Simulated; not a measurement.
# Electron bands of MgI₂

A single layer of MgI₂ with a hexagonal cell, 3.4 Å from its lowest to its highest nuclei; a = 4.133 Å in the plane. These bands were computed with PBE (a plane-wave cutoff of 420 eV and 6 × 6 × 1 k-points). Dots are the computed points. Zero is the top of the valence band.

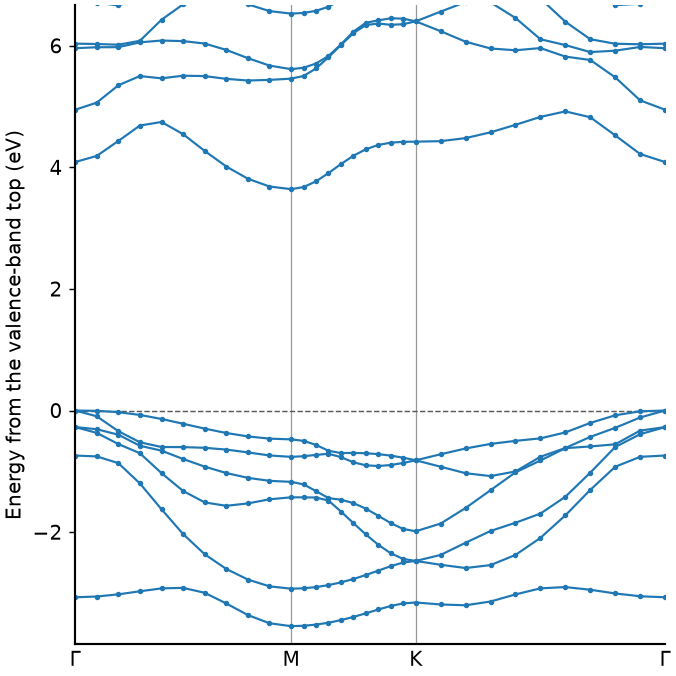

**Where on the path does the valence band peak?** At Γ.

**Where does the lowest empty state lie?** At M.

**Is the gap on this path direct, and how large is it?** Indirect, 3.64 eV; the smallest vertical gap is 4.09 eV.

Gaps from PBE tend to fall short of measured ones, often by a third or more. Spin–orbit coupling is left out.

The run (SCF and bands, PBE, MgI2, 3 atoms, k-mesh 6×6×1, cutoff 420 eV) took 4.1 s on 4 threads of Arm Neoverse V1, shared host.
